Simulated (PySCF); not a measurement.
**Run report: C$_{9}$H$_{19}$AlN$_{2}$, geometry relaxation (part 2 of 2)**

The same run, continued: C$_{9}$H$_{19}$AlN$_{2}$ (AlMe2(nacnacMe)); PBE0-D3(BJ)/def2-SVP geometry optimisation, gas phase (PySCF 2.14.0). It belongs to a series of runs on one base structure; here: chelate: acac to nacnacMe.

**Trajectory as extended XYZ, continued**
```
31
Properties=species:S:1:pos:R:3:forces:R:3 step=15 energy=-19193.95034
Al    0.9877    0.0050    0.8174   -0.0108   0.0556   0.0212
C     0.6333    0.0269    2.7632    0.0469  -0.0267  -0.0041
H    -0.4428    0.0101    3.0059   -0.0073   0.0089  -0.0117
H     1.0619    0.9278    3.2374   -0.0138   0.0018   0.0166
H     1.0943   -0.8347    3.2789   -0.0020   0.0068  -0.0001
C     2.8883    0.0452    0.2600   -0.0181  -0.0366  -0.0006
H     3.2821   -0.9672    0.0590    0.0044   0.0014   0.0082
H     3.5485    0.4861    1.0264    0.0020   0.0151  -0.0064
H     3.0312    0.6213   -0.6705    0.0076  -0.0035  -0.0099
N     0.0146    1.4238   -0.0561    0.0404  -0.0438   0.0148
C     0.4899    2.7590    0.2342   -0.0245   0.0087  -0.0042
C    -1.0449    1.2443   -0.8311   -0.0492   0.0029  -0.0095
C    -1.7536    2.4442   -1.3936   -0.0154   0.0004   0.0039
C    -1.5559   -0.0233   -1.1681    0.0395   0.0519   0.0252
C    -1.0369   -1.2763   -0.8011    0.0025  -0.0566   0.0005
C    -1.7415   -2.4921   -1.3355    0.0053   0.0096   0.0008
N     0.0305   -1.4361   -0.0274   -0.0315   0.0259  -0.0445
C     0.5007   -2.7665    0.2907    0.0024  -0.0185   0.0099
H     0.6993    3.3443   -0.6771    0.0063  -0.0009  -0.0025
H     1.4311    2.6947    0.8002    0.0020  -0.0006   0.0052
H    -0.2239    3.3354    0.8489   -0.0015   0.0031  -0.0035
H    -2.1060    3.1056   -0.5861    0.0092   0.0019  -0.0010
H    -1.0759    3.0431   -2.0223    0.0021  -0.0005  -0.0026
H    -2.6168    2.1486   -2.0008    0.0032  -0.0016  -0.0029
H    -2.4380   -0.0340   -1.8062   -0.0024   0.0011  -0.0027
H    -2.6276   -2.2142   -1.9177    0.0046  -0.0005  -0.0008
H    -2.0557   -3.1580   -0.5169   -0.0008  -0.0043   0.0000
H    -1.0713   -3.0781   -1.9846    0.0011  -0.0079   0.0066
H     0.7312   -3.3632   -0.6083    0.0040   0.0029  -0.0006
H    -0.2242   -3.3373    0.8976   -0.0036   0.0020  -0.0059
H     1.4287   -2.6949    0.8773   -0.0027   0.0021   0.0004
31
Properties=species:S:1:pos:R:3:forces:R:3 step=17 energy=-19193.95252
Al    0.9897    0.0127    0.8204    0.0257  -0.0256   0.0161
C     0.6322    0.0284    2.7655   -0.0172   0.0491   0.0032
H    -0.4493    0.0631    2.9840    0.0043  -0.0190   0.0072
H     1.0859    0.9082    3.2566    0.0021  -0.0092  -0.0030
H     1.0411   -0.8546    3.2870    0.0056  -0.0147  -0.0107
C     2.8869    0.0341    0.2520   -0.0077   0.0226  -0.0360
H     3.2895   -0.9830    0.0987   -0.0006  -0.0055   0.0181
H     3.5516    0.5224    0.9850   -0.0028   0.0034   0.0030
H     3.0157    0.5634   -0.7088    0.0047  -0.0151   0.0013
N     0.0136    1.4260   -0.0514   -0.0103   0.0098  -0.0038
C     0.4800    2.7648    0.2384   -0.0061  -0.0032  -0.0022
C    -1.0468    1.2438   -0.8272    0.0055   0.0152  -0.0025
C    -1.7584    2.4419   -1.3897    0.0200  -0.0048   0.0010
C    -1.5507   -0.0232   -1.1692   -0.0006  -0.0355   0.0140
C    -1.0299   -1.2774   -0.8029   -0.0154   0.0216  -0.0150
C    -1.7280   -2.4948   -1.3402    0.0041  -0.0119  -0.0013
N     0.0340   -1.4322   -0.0260    0.0088   0.0008   0.0068
C     0.5065   -2.7613    0.2964   -0.0023  -0.0015  -0.0083
H     0.6968    3.3467   -0.6735    0.0052  -0.0017   0.0001
H     1.4160    2.7070    0.8140   -0.0013   0.0011   0.0052
H    -0.2420    3.3417    0.8429    0.0007   0.0008  -0.0009
H    -2.1025    3.1082   -0.5834   -0.0096   0.0061  -0.0004
H    -1.0822    3.0354   -2.0255   -0.0021   0.0034  -0.0018
H    -2.6240    2.1435   -1.9919   -0.0074   0.0048   0.0036
H    -2.4320   -0.0357   -1.8086    0.0014   0.0024  -0.0022
H    -2.6064   -2.2202   -1.9354   -0.0002   0.0013  -0.0021
H    -2.0523   -3.1569   -0.5222   -0.0051   0.0035   0.0005
H    -1.0496   -3.0860   -1.9759   -0.0006   0.0011   0.0010
H     0.7485   -3.3557   -0.6012    0.0037   0.0026   0.0007
H    -0.2235   -3.3350    0.8940    0.0008  -0.0008   0.0008
H     1.4284   -2.6859    0.8917   -0.0034  -0.0009   0.0077
31
Properties=species:S:1:pos:R:3:forces:R:3 step=19 energy=-19193.95595
Al    0.9929    0.0258    0.8241    0.0105  -0.0743  -0.0578
C     0.6506    0.0319    2.7710   -0.0479   0.0176   0.0086
H    -0.4295    0.1120    2.9865    0.0083  -0.0118   0.0141
H     1.1450    0.8720    3.2897    0.0112  -0.0004  -0.0117
H     1.0086   -0.8874    3.2671    0.0142  -0.0045  -0.0069
C     2.8795    0.0234    0.2258    0.0231   0.0418  -0.0022
H     3.2993   -0.9976    0.1867   -0.0012  -0.0037   0.0156
H     3.5438    0.6009    0.8921   -0.0044   0.0009  -0.0025
H     2.9917    0.4438   -0.7891   -0.0111  -0.0141   0.0019
N     0.0046    1.4308   -0.0446   -0.0478   0.0441   0.0038
C     0.4576    2.7732    0.2516    0.0210  -0.0078   0.0052
C    -1.0528    1.2450   -0.8254    0.0650   0.0086   0.0173
C    -1.7661    2.4414   -1.3880    0.0005   0.0087  -0.0137
C    -1.5452   -0.0234   -1.1760   -0.0219  -0.0460  -0.0114
C    -1.0214   -1.2761   -0.8065   -0.0069   0.0521  -0.0049
C    -1.7064   -2.4973   -1.3508   -0.0093  -0.0133  -0.0062
N     0.0337   -1.4245   -0.0173    0.0167  -0.0198   0.0452
C     0.5041   -2.7531    0.3137   -0.0018   0.0268  -0.0026
H     0.7046    3.3485   -0.6570   -0.0027   0.0007   0.0006
H     1.3740    2.7224    0.8589   -0.0069  -0.0018  -0.0020
H    -0.2841    3.3534    0.8283   -0.0013  -0.0006  -0.0030
H    -2.1037    3.1146   -0.5846   -0.0076  -0.0040   0.0020
H    -1.0931    3.0297   -2.0322   -0.0014   0.0001   0.0035
H    -2.6368    2.1423   -1.9825   -0.0027   0.0017   0.0020
H    -2.4194   -0.0388   -1.8255    0.0058  -0.0021   0.0064
H    -2.5630   -2.2268   -1.9785   -0.0034  -0.0011  -0.0016
H    -2.0618   -3.1465   -0.5349   -0.0023   0.0068  -0.0006
H    -1.0102   -3.1014   -1.9542   -0.0017   0.0059  -0.0028
H     0.7816   -3.3394   -0.5789    0.0030  -0.0021   0.0014
H    -0.2428   -3.3345    0.8819    0.0029  -0.0062  -0.0018
H     1.4034   -2.6751    0.9421    0.0000  -0.0024   0.0040
31
Properties=species:S:1:pos:R:3:forces:R:3 step=21 energy=-19193.96009
Al    0.9950    0.0348    0.8234   -0.0304  -0.0385  -0.0790
C     0.6796    0.0259    2.7751   -0.0228  -0.0521  -0.0066
H    -0.3878    0.1794    3.0111    0.0048   0.0097   0.0094
H     1.2517    0.7949    3.3214    0.0068   0.0153  -0.0069
H     0.9633   -0.9441    3.2220    0.0176   0.0169   0.0118
C     2.8680    0.0405    0.1898    0.0252  -0.0060   0.0611
H     3.3520   -0.9385    0.3585    0.0057   0.0052  -0.0062
H     3.4981    0.7796    0.7149   -0.0078   0.0111  -0.0135
H     2.9454    0.2508   -0.8904   -0.0095  -0.0018  -0.0091
N    -0.0150    1.4361   -0.0299   -0.0116   0.0236   0.0226
C     0.4208    2.7803    0.2822    0.0155   0.0008   0.0034
C    -1.0572    1.2440   -0.8280    0.0344  -0.0072   0.0072
C    -1.7727    2.4368   -1.3960   -0.0282   0.0093  -0.0120
C    -1.5323   -0.0284   -1.1919   -0.0043   0.0139  -0.0116
C    -1.0092   -1.2772   -0.8116    0.0047  -0.0018   0.0057
C    -1.6834   -2.5021   -1.3631   -0.0073   0.0085   0.0001
N     0.0326   -1.4221   -0.0031   -0.0085   0.0116   0.0238
C     0.5018   -2.7482    0.3369   -0.0004   0.0083   0.0082
H     0.7159    3.3497   -0.6161   -0.0065   0.0018  -0.0002
H     1.3029    2.7343    0.9386   -0.0029  -0.0031  -0.0053
H    -0.3498    3.3641    0.8150   -0.0028  -0.0010  -0.0019
H    -2.1183    3.1110   -0.5967    0.0047  -0.0105   0.0026
H    -1.0996    3.0263   -2.0393    0.0028  -0.0003   0.0074
H    -2.6413    2.1337   -1.9921    0.0104  -0.0040  -0.0065
H    -2.3938   -0.0483   -1.8578    0.0016  -0.0037   0.0054
H    -2.5067   -2.2342   -2.0352   -0.0022  -0.0018   0.0027
H    -2.0871   -3.1265   -0.5501    0.0057  -0.0021  -0.0005
H    -0.9688   -3.1284   -1.9196    0.0001   0.0009  -0.0035
H     0.8383   -3.3181   -0.5464    0.0007  -0.0023  -0.0011
H    -0.2661   -3.3489    0.8545    0.0008  -0.0021  -0.0040
H     1.3624   -2.6678    1.0172    0.0036   0.0012  -0.0036
31
Properties=species:S:1:pos:R:3:forces:R:3 step=22 energy=-19193.96228
Al    0.9964    0.0297    0.8166   -0.0408   0.0094  -0.0302
C     0.7085    0.0195    2.7736    0.0040  -0.0612  -0.0177
H    -0.3581    0.1351    3.0326    0.0001   0.0125  -0.0003
H     1.2644    0.8111    3.3044    0.0041   0.0137  -0.0034
H     1.0385   -0.9372    3.2179    0.0127   0.0200   0.0185
C     2.8629    0.0490    0.1649    0.0090  -0.0329   0.0550
H     3.3655   -0.9156    0.3605    0.0099   0.0097  -0.0090
H     3.4833    0.8165    0.6594   -0.0057   0.0128  -0.0102
H     2.9244    0.2257   -0.9223   -0.0025   0.0005  -0.0115
N    -0.0231    1.4359   -0.0198    0.0190  -0.0003   0.0211
C     0.4100    2.7789    0.3004   -0.0001   0.0055  -0.0009
C    -1.0559    1.2446   -0.8287   -0.0069  -0.0102  -0.0083
C    -1.7685    2.4376   -1.4010   -0.0212   0.0007  -0.0022
C    -1.5280   -0.0280   -1.1986    0.0063   0.0344   0.0001
C    -1.0128   -1.2772   -0.8108    0.0084  -0.0324   0.0031
C    -1.6908   -2.5009   -1.3614   -0.0008   0.0170   0.0049
N     0.0238   -1.4251    0.0045   -0.0141   0.0280  -0.0045
C     0.4894   -2.7509    0.3487   -0.0007  -0.0126   0.0079
H     0.7257    3.3464   -0.5922   -0.0040   0.0015  -0.0010
H     1.2768    2.7308    0.9764    0.0016  -0.0014  -0.0035
H    -0.3707    3.3654    0.8151   -0.0018  -0.0005   0.0007
H    -2.1285    3.1051   -0.6024    0.0058  -0.0067   0.0021
H    -1.0888    3.0336   -2.0309    0.0034   0.0019   0.0060
H    -2.6275    2.1342   -2.0106    0.0111  -0.0039  -0.0078
H    -2.3843   -0.0471   -1.8710   -0.0022  -0.0016   0.0002
H    -2.5027   -2.2314   -2.0466   -0.0012  -0.0007   0.0040
H    -2.1117   -3.1132   -0.5479    0.0070  -0.0069   0.0001
H    -0.9750   -3.1389   -1.9026    0.0010  -0.0015  -0.0026
H     0.8492   -3.3149   -0.5295   -0.0015  -0.0002  -0.0023
H    -0.2872   -3.3584    0.8448   -0.0011   0.0029  -0.0022
H     1.3335   -2.6712    1.0497    0.0013   0.0023  -0.0058
31
Properties=species:S:1:pos:R:3:forces:R:3 step=24 energy=-19193.96537
Al    0.9957    0.0196    0.8056   -0.0019   0.0324   0.0477
C     0.7614    0.0125    2.7700    0.0219  -0.0153  -0.0038
H    -0.2989    0.0725    3.0695   -0.0034  -0.0003  -0.0030
H     1.2871    0.8509    3.2602   -0.0065   0.0057  -0.0036
H     1.1722   -0.9068    3.2250   -0.0039   0.0052   0.0077
C     2.8560    0.0556    0.1364   -0.0175  -0.0311  -0.0148
H     3.3940   -0.8808    0.3690    0.0060   0.0058   0.0036
H     3.4529    0.8683    0.5857   -0.0012   0.0076  -0.0004
H     2.8994    0.1849   -0.9588    0.0083   0.0005  -0.0005
N    -0.0357    1.4328   -0.0037    0.0318  -0.0172  -0.0038
C     0.3906    2.7751    0.3283   -0.0145   0.0035  -0.0027
C    -1.0562    1.2436   -0.8285   -0.0316  -0.0012  -0.0169
C    -1.7643    2.4380   -1.4039    0.0091  -0.0065   0.0056
C    -1.5238   -0.0273   -1.2094    0.0093   0.0140   0.0115
C    -1.0203   -1.2786   -0.8132    0.0036  -0.0257  -0.0020
C    -1.7023   -2.4994   -1.3645    0.0038   0.0062   0.0057
N     0.0085   -1.4307    0.0113   -0.0143   0.0204  -0.0301
C     0.4660   -2.7577    0.3616    0.0008  -0.0163  -0.0008
H     0.7260    3.3436   -0.5565    0.0006   0.0002   0.0003
H     1.2409    2.7256    1.0242    0.0047   0.0017   0.0004
H    -0.4023    3.3609    0.8247    0.0015  -0.0005   0.0043
H    -2.1570    3.0859   -0.6046   -0.0040   0.0021   0.0009
H    -1.0711    3.0531   -1.9995   -0.0003   0.0044   0.0015
H    -2.5984    2.1350   -2.0470    0.0007   0.0006  -0.0025
H    -2.3731   -0.0439   -1.8904   -0.0021   0.0019  -0.0050
H    -2.5070   -2.2275   -2.0572   -0.0014   0.0010   0.0032
H    -2.1337   -3.1054   -0.5518    0.0037  -0.0054  -0.0007
H    -0.9866   -3.1451   -1.8969    0.0008   0.0002  -0.0029
H     0.8504   -3.3160   -0.5101   -0.0039   0.0008  -0.0007
H    -0.3226   -3.3692    0.8325   -0.0009   0.0041   0.0041
H     1.2905   -2.6802    1.0856    0.0010   0.0013  -0.0023
31
Properties=species:S:1:pos:R:3:forces:R:3 step=26 energy=-19193.96705
Al    0.9962    0.0167    0.8039    0.0121  -0.0064   0.0225
C     0.7828    0.0211    2.7702   -0.0045   0.0184   0.0058
H    -0.2744    0.0824    3.0809   -0.0004  -0.0080  -0.0019
H     1.3070    0.8736    3.2379   -0.0047  -0.0013   0.0007
H     1.2053   -0.8849    3.2398   -0.0004  -0.0046  -0.0053
C     2.8537    0.0452    0.1267   -0.0027   0.0065  -0.0269
H     3.4156   -0.8630    0.4078   -0.0024  -0.0014   0.0082
H     3.4309    0.8956    0.5309    0.0007  -0.0019   0.0010
H     2.8962    0.1205   -0.9739   -0.0008  -0.0045   0.0053
N    -0.0386    1.4291    0.0001    0.0000   0.0062  -0.0162
C     0.3787    2.7721    0.3413   -0.0008  -0.0030   0.0037
C    -1.0582    1.2417   -0.8278    0.0062   0.0039   0.0071
C    -1.7682    2.4377   -1.3966    0.0096   0.0013  -0.0018
C    -1.5227   -0.0276   -1.2153   -0.0033  -0.0161  -0.0052
C    -1.0209   -1.2803   -0.8191    0.0030   0.0159  -0.0019
C    -1.6975   -2.5007   -1.3762   -0.0039  -0.0072  -0.0004
N     0.0038   -1.4315    0.0097    0.0007  -0.0111   0.0064
C     0.4568   -2.7597    0.3646    0.0011   0.0092  -0.0069
H     0.7127    3.3480   -0.5392   -0.0012   0.0005   0.0006
H     1.2283    2.7237    1.0385    0.0007   0.0005  -0.0009
H    -0.4184    3.3500    0.8402    0.0010  -0.0006   0.0021
H    -2.1802    3.0688   -0.5936   -0.0054   0.0005   0.0002
H    -1.0720    3.0697   -1.9706   -0.0016   0.0006   0.0001
H    -2.5884    2.1365   -2.0583   -0.0037   0.0015   0.0018
H    -2.3685   -0.0424   -1.9010    0.0015   0.0000   0.0009
H    -2.5079   -2.2287   -2.0621   -0.0020   0.0002   0.0005
H    -2.1193   -3.1184   -0.5673    0.0010   0.0014  -0.0007
H    -0.9797   -3.1362   -1.9182   -0.0002   0.0035  -0.0031
H     0.8397   -3.3215   -0.5053   -0.0033  -0.0021   0.0008
H    -0.3350   -3.3661    0.8366    0.0009  -0.0007   0.0051
H     1.2808   -2.6821    1.0891    0.0028  -0.0014  -0.0015
31
Properties=species:S:1:pos:R:3:forces:R:3 step=28 energy=-19193.96773
Al    0.9986    0.0159    0.8048   -0.0036  -0.0137  -0.0206
C     0.7780    0.0315    2.7699   -0.0083   0.0075   0.0016
H    -0.2812    0.0936    3.0735    0.0000  -0.0039  -0.0017
H     1.2984    0.8877    3.2346   -0.0019  -0.0022   0.0055
H     1.1972   -0.8720    3.2471    0.0050  -0.0020  -0.0040
C     2.8548    0.0325    0.1247    0.0105   0.0149   0.0130
H     3.4223   -0.8614    0.4390   -0.0023  -0.0019   0.0002
H     3.4260    0.8995    0.5020    0.0015  -0.0029  -0.0049
H     2.8994    0.0715   -0.9773   -0.0064  -0.0047  -0.0017
N    -0.0335    1.4283   -0.0037   -0.0092   0.0110   0.0012
C     0.3784    2.7708    0.3461    0.0072  -0.0016   0.0013
C    -1.0565    1.2422   -0.8277    0.0139  -0.0020   0.0100
C    -1.7712    2.4392   -1.3884   -0.0086   0.0035  -0.0026
C    -1.5212   -0.0267   -1.2163   -0.0008  -0.0039  -0.0079
C    -1.0186   -1.2796   -0.8219    0.0013   0.0102  -0.0017
C    -1.6927   -2.4996   -1.3832   -0.0032  -0.0006  -0.0016
N     0.0059   -1.4314    0.0070    0.0020  -0.0080   0.0167
C     0.4586   -2.7600    0.3606    0.0014   0.0078  -0.0012
H     0.7001    3.3574   -0.5319   -0.0023   0.0006  -0.0002
H     1.2352    2.7218    1.0343   -0.0010  -0.0012  -0.0020
H    -0.4174    3.3385    0.8586   -0.0008  -0.0002  -0.0006
H    -2.1917    3.0593   -0.5807    0.0034  -0.0014   0.0000
H    -1.0782    3.0823   -1.9535    0.0009  -0.0019  -0.0004
H    -2.5878    2.1394   -2.0552    0.0010  -0.0006   0.0006
H    -2.3672   -0.0408   -1.9018    0.0002  -0.0009   0.0027
H    -2.5149   -2.2269   -2.0547   -0.0002  -0.0004  -0.0003
H    -2.0970   -3.1316   -0.5766    0.0008   0.0011   0.0004
H    -0.9762   -3.1208   -1.9436   -0.0007   0.0006  -0.0006
H     0.8206   -3.3298   -0.5129   -0.0023  -0.0021   0.0000
H    -0.3271   -3.3586    0.8528    0.0002  -0.0009   0.0015
H     1.2975   -2.6831    1.0679    0.0021  -0.0002  -0.0028
```

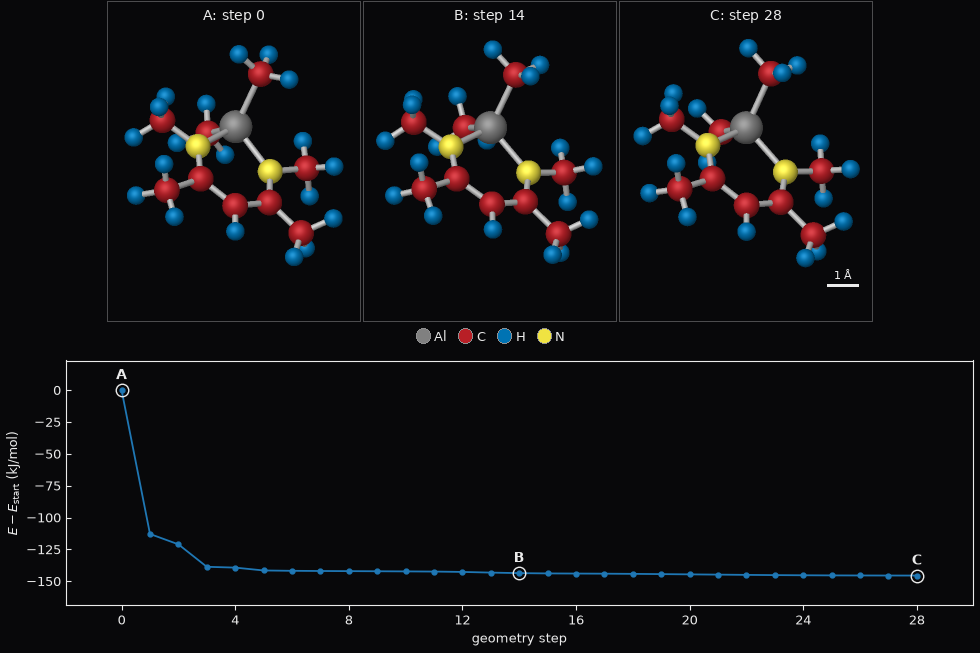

Frames of the relaxation (ball-and-stick view, seen at a tilt) above the curves, on which the letters mark them (steps are counted from 0).

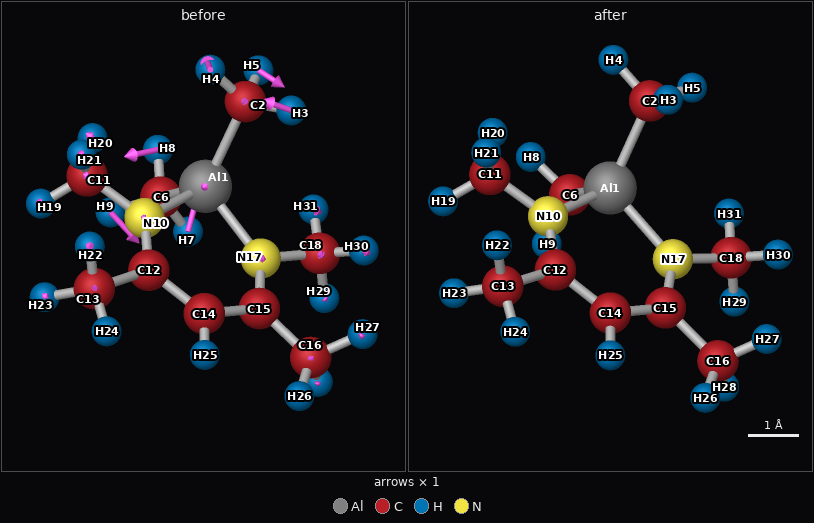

Before (left) and after (right) the relaxation, at one scale (ball-and-stick view, seen at a tilt). The pink arrows give the displacements, at true length. Over 28 geometry steps the energy falls by 145.5 kJ/mol. The largest force component goes from 6.4 to 0.021 eV/Å. H7 moves most after the best rigid fit: 0.93 Å. Largest moves by element: H 0.93 Å, C 0.14 Å, Al 0.13 Å, N 0.12 Å. Among the contacts that change: C13–H22 1.011 → 1.102 Å, C12–C13 1.591 → 1.503 Å, C13–H23 1.182 → 1.101 Å, C14–H25 1.010 → 1.089 Å. Among the angles that change: Al1–N17–C15 136.6° → 124.8°, C2–Al1–C6 125.5° → 116.5°, N10–Al1–N17 86.9° → 95.8°. (Atoms are counted from 1 in the order of the input.)

**Results in brief**

```csv
quantity,value
outcome,converged
total energy,−705.365310 hartree
dipole moment,3.23 D
point group,C1
wall time,7.4 min (CPU time 19 min)
peak memory,2.1 GiB
```

Hardware: 2 threads of AMD EPYC 9R45. The host was shared with other jobs.
